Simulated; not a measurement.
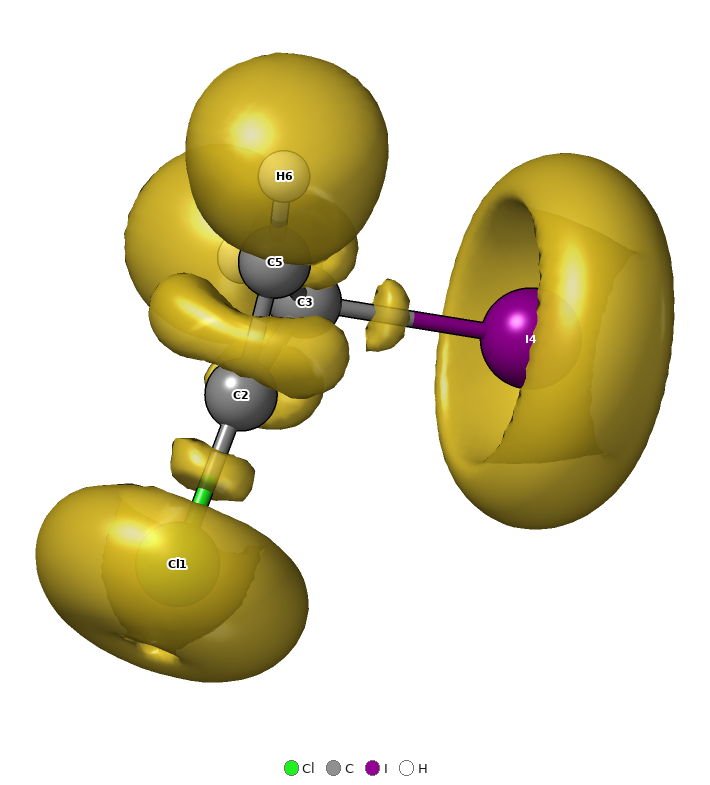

Figure. C₃H₂ClI. Isosurface of the electron localisation function at 0.8 (yellow), seen at an oblique angle. Only the valence region is drawn (cores and ρ < 0.01 e/Å³ removed).

Core potentials replace the inner electrons of I.

Computed with RKS CAM-B3LYP/def2-SVP.

Input

```
crystal:
  periodic: [false, false, false]
  atoms:
    - { symbol: Cl, position_ang: [0.4424, -1.0304, 2.1867] }
    - { symbol: C, position_ang: [0.1073, -0.4073, 0.7006] }
    - { symbol: C, position_ang: [-0.2464, -0.5424, -0.5493] }
    - { symbol: I, position_ang: [-0.6485, -1.5614, -2.022] }
    - { symbol: C, position_ang: [0.0903, 0.7863, -0.0827] }
    - { symbol: H, position_ang: [1.0371, 1.2264, -0.3624] }
    - { symbol: H, position_ang: [-0.98801, -0.80477, -1.3038] }
basis:
  gaussian: { orbitals: def2-SVP }
hamiltonian:
  xc: cam_b3lyp
relax:
  f_tol: 0.02
  max_steps: 50
output:
  orbitals: {}
```

Launched as:

```sh
dft run input.yaml --threads 2 --pin off --max-ram 3072MiB --backend cpu --events-out ev --progress --plain --runs-dir out
```

The fields are those of the run's last geometry, not of the input's.

> What do the ELF domains correspond to?

The ELF exceeds this value in three regions between bonded C–C atoms (shared pairs), one region between bonded C–Cl atoms (shared pairs), one region between bonded C–I atoms (shared pairs), two regions around hydrogen nuclei, one ring or bowl of non-bonding electrons around Cl and one ring or bowl of non-bonding electrons around I.

Values along some short contacts:
C–C (1.30 Å): the ELF peaks at about 0.85 between the atoms: a multiple bond. C–Cl (1.68 Å): the ELF peaks at about 0.90 between the atoms, as expected for localised, covalent bonding.

The CAM-B3LYP/def2-SVP relaxation behind this (7 atoms in its input) needed 45 s on 2 threads of Arm Neoverse V2, with a peak memory of 0.26 GiB. The host was shared with other jobs. The program was a development build.
